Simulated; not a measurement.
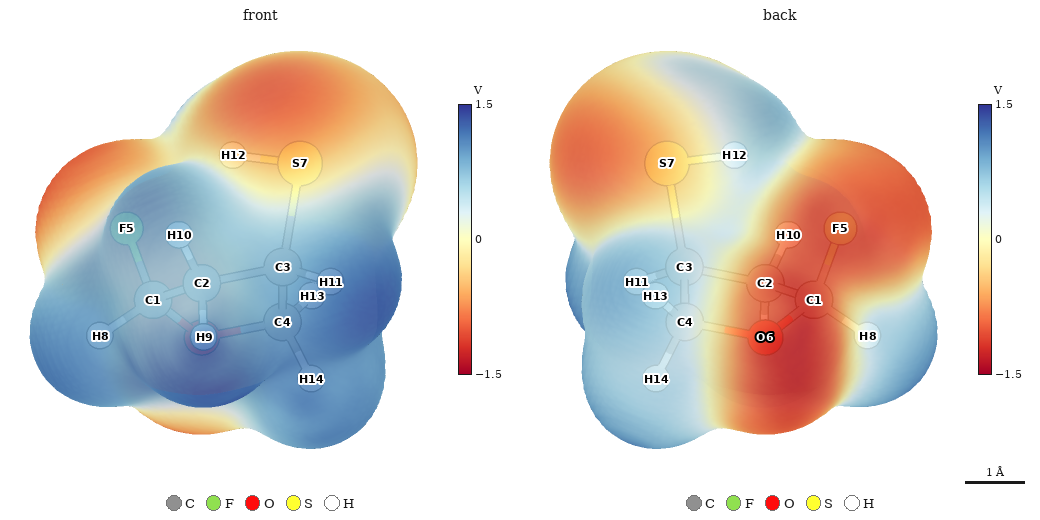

The picture shows: C4H7FOS. The electrostatic potential painted on the density surface at 0.002 e/bohr³, seen from the front and from behind; the colour scale runs from red (negative) to blue (positive).

Geometry: PBE-D3(BJ)/def2-SVP.

All numbers below come from isolated molecule in a Gaussian basis; Kohn-Sham density functional theory, functional PBE0.

```yaml
atoms:
  - { symbol: C, position_ang: [0.1917, -0.2987, 0.8667] }
  - { symbol: C, position_ang: [1.3316, -0.1459, -0.1363] }
  - { symbol: C, position_ang: [0.6468, -0.5456, -1.4558] }
  - { symbol: C, position_ang: [-0.3532, -1.6141, -0.9690] }
  - { symbol: F, position_ang: [-0.5854, 0.8814, 0.8770] }
  - { symbol: O, position_ang: [-0.5677, -1.3698, 0.4356] }
  - { symbol: S, position_ang: [-0.1238, 0.8654, -2.3584] }
  - { symbol: H, position_ang: [0.4905, -0.4669, 1.9229] }
  - { symbol: H, position_ang: [2.1285, -0.8762, 0.1182] }
  - { symbol: H, position_ang: [1.7683, 0.8690, -0.1510] }
  - { symbol: H, position_ang: [1.3634, -0.9665, -2.1868] }
  - { symbol: H, position_ang: [-0.8193, 1.3183, -1.2774] }
  - { symbol: H, position_ang: [-1.3180, -1.5621, -1.5120] }
  - { symbol: H, position_ang: [0.0629, -2.6406, -1.0791] }
```

Where is the surface potential most negative and most positive?

Answer. The most negative region (about −1.2 V) lies over O6, the most positive (about +1.3 V) over H9 and H11. O6 is a likely acceptor of a hydrogen bond.

The run behind this (14 atoms in its input) took 6.3 s of wall time on 4 threads of Arm Neoverse V1. Command: `dft run input.yaml --threads 4 --pin off --max-ram 7830MiB --events-out events.jsonl --progress --plain --runs-dir runs`. The host was shared with other jobs. The program was a development build.
